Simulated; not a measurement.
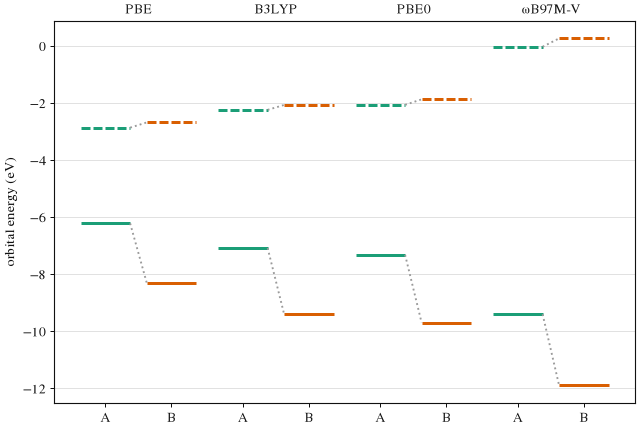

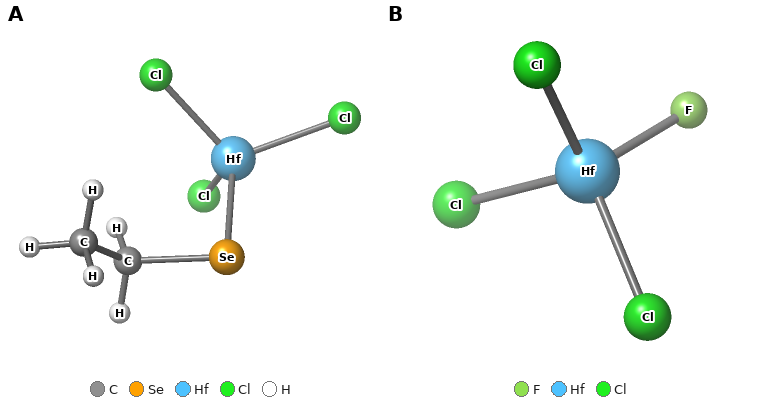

One change: A, C₂H₅Cl₃HfSe (SMILES CC[Se][Hf]([Cl])([Cl])[Cl]), becomes B, HfCl₃F (SMILES [F][Hf]([Cl])([Cl])[Cl]). C₂H₅Se (bound through Se) on Hf is replaced by F. HOMO (solid) and LUMO (dashed) computed in def2-TZVPP at PBE0-D4/def2-TZVP geometries, both minima by their frequencies, gas phase. Empty levels above zero depend strongly on the basis.

What does the change do to HOMO and LUMO?

PBE: the HOMO falls by 2.07 eV, the LUMO rises by 0.18 eV, and the separation goes from 3.35 to 5.61 eV. B3LYP: the HOMO falls by 2.32 eV, the LUMO rises by 0.17 eV, and the separation goes from 4.84 to 7.33 eV. PBE0: the HOMO falls by 2.38 eV, the LUMO rises by 0.19 eV, and the separation goes from 5.26 to 7.83 eV. ωB97M-V: the HOMO falls by 2.49 eV, the LUMO rises by 0.29 eV, and the separation goes from 9.37 to 12.16 eV.

Do the functionals agree on the effect?

They agree on the direction for both levels; the HOMO shift lies between −2.49 and −2.07 eV and the LUMO shift between 0.17 and 0.29 eV, while the separations themselves differ by up to 6.6 eV between functionals.

Caveats: core potentials past krypton; spin-orbit coupling is left out, and with Hf it can shift these values; one conformer of each flexible molecule.
